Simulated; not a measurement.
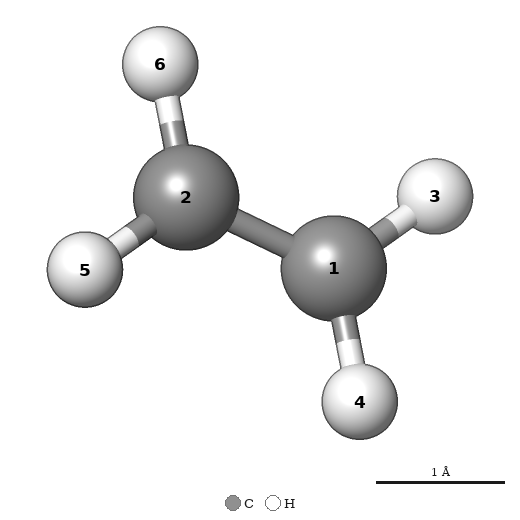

The view is orthographic, and the bar gives the scale. The computed structure is the end point of a PBE0-D4/def2-TZVP optimisation. No frequency run is at hand to confirm it as a minimum.

Give an XYZ file in the frame of the picture: x to the right, y up, z towards the viewer, origin at the mean of the atomic positions.

```xyz
6
C2H4
C    0.58  -0.28  -0.16
C   -0.58   0.28   0.16
H    1.37   0.29  -0.63
H    0.78  -1.32   0.05
H   -1.37  -0.29   0.63
H   -0.78   1.32  -0.05
```

Run time: the PBE0-D4/def2-TZVP run behind this (6 atoms in its input) took 3.6 s on 2 threads of Arm Neoverse V1. The host was shared, so the time is rough. The program was a development build.
